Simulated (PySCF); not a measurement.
C7H4F3 (doublet)

```xyz
14

F     2.7444   -1.3223    0.0976
C     2.2239   -0.0999   -0.0886
F     2.7126    0.3438   -1.2624
F     2.7557    0.6886    0.8582
C     0.7215   -0.1071   -0.0698
C     0.0148   -1.0471   -0.7665
C    -1.3432   -1.1146   -0.8149
C    -2.0559   -0.1517   -0.1009
C    -1.3797    0.8211    0.6159
C     0.0019    0.8585    0.6392
H    -1.8575   -1.8761   -1.3797
H    -3.1355   -0.1726   -0.1140
H    -1.9370    1.5640    1.1667
H     0.5332    1.6149    1.1972
```

Geometry: GFN2-xTB.

Method: PySCF, UKS B3LYP, pcH-1 on C F H, non-relativistic, mean-field spin-orbit, GIAO.

Question: What can the converged electron density, electron localisation function and spin density tell about the bonding?

Answer: C–C (1.36 Å): the density is about 2.2 e/Å³ at the midpoint; the ELF peaks at about 0.95 between the atoms; a covalent bond.
C–H (1.08 Å): ρ at the midpoint is about 2 e/Å³; the ELF climbs to about 1 towards the hydrogen, as it does in any bond to H: an ordinary covalent bond to hydrogen.
C–C (1.50 Å): ρ is about 1.8 e/Å³ halfway; the ELF peaks at about 1 between the atoms, as expected for a covalent bond.
The unpaired spin (1 electron) lies mostly on C6 (about 0.8), in electrons by Hirshfeld's partition.

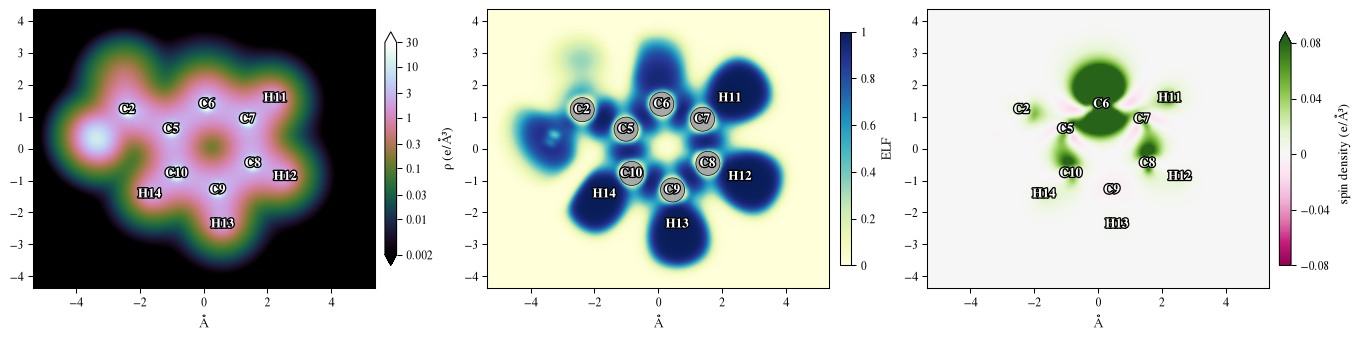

Computed electron density, electron localisation function and spin density on the plane of atoms C7, C8 and C9, in this order. Grey discs cover the atomic cores in the ELF map. 

Timing: the PySCF run behind this (14 atoms in its input) took 70 s of wall time on one thread of Arm Neoverse V2, with a peak memory of 0.96 GiB. The host was shared with other jobs, which can slow a run.
